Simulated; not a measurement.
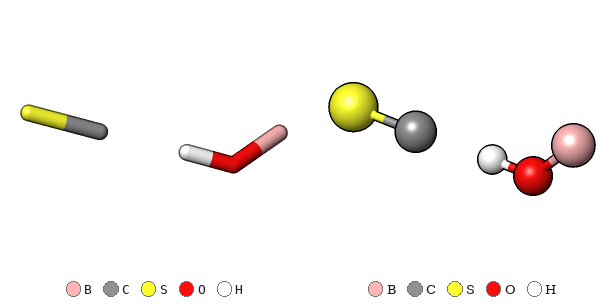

Simulated data, not a measurement (program: the program).

Both panels show the same species.

Identify the structure.

It has 5 atoms: 1 carbon, 1 hydrogen, 1 boron, 1 oxygen and 1 sulfur (CHBOS). Judged by distances it falls into 2 fragments: BHO, CS. All atoms lie on one plane. Coordination: 1 O bent.

The PBE0-D4/def2-TZVP run behind this (5 atoms in its input) took 19 s (wall time) on 2 threads of Arm Neoverse V2. The host was shared, so the time is rough. The program was a development build.
